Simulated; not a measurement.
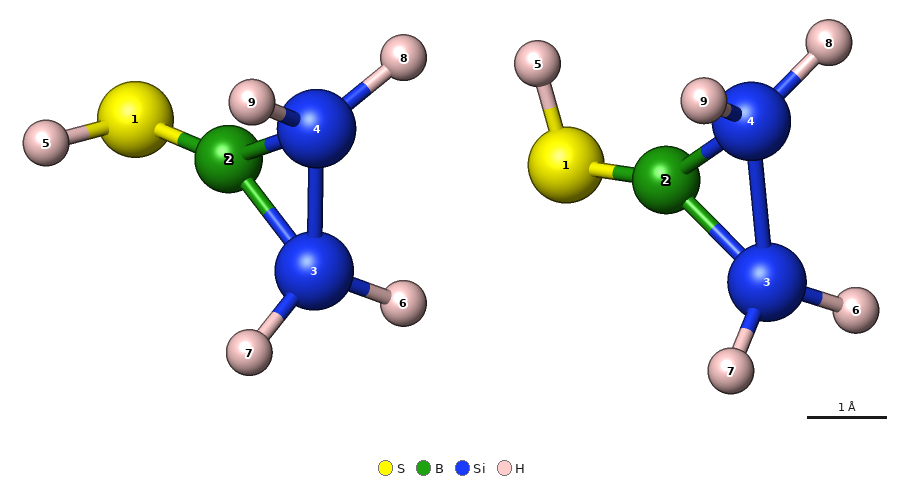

Two geometries of BSi$_{2}$H$_{5}$S, drawn at one scale. One is the start of a relaxation, the other its converged end. The picture is a ball-and-stick view, seen at a tilt.

The calculation used RKS r2SCAN/STO-3G. Settings: no spin polarisation; force threshold 0.015 eV/Å; at most 40 steps.

Which of the two is the end point?

Answer. The right one is the relaxed one. The run was meant to prepare an end point of a later path (torsion) calculation, from a guessed geometry; whether the relaxed structure still is that end point isn't judged here. Over 13 accepted moves (16 points after the start) the energy falls by 235.3 kJ/mol. Largest force component: 5.9 eV/Å at the start, 0.0087 eV/Å at the end. The line search rejected the trial steps at points 10, 13, 15 of the run, counted from 0. The atom that moves furthest after the best rigid fit is H5 (1.16 Å). Largest moves by element: H 1.16 Å, S 0.69 Å, B 0.34 Å, Si 0.24 Å. Among the contacts that change: Si3–Si4 1.985 → 2.205 Å, S1–B2 1.820 → 1.721 Å, B2–Si4 2.025 → 1.948 Å, Si3–H7 1.500 → 1.448 Å. Among the angles between lasting bonds that change: B2–Si4–H8 108.7° → 119.1°, Si3–B2–Si4 59.3° → 69.0°, H6–Si3–H7 119.7° → 111.0°. Among other motions, torsion angles change about S1–B2 by about 90°.

Limits of the set-up: STO-3G is a minimal basis, so the numbers are rough.

Run time: the r2SCAN/STO-3G relaxation behind this (9 atoms in its input) took 56 s on one thread of Arm Neoverse V1. The command was `dft run input.yaml --threads 1 --pin off --max-ram 2048MiB --backend cpu --events-out ev --progress --plain --runs-dir out`. The host was shared, and the program was a development build.
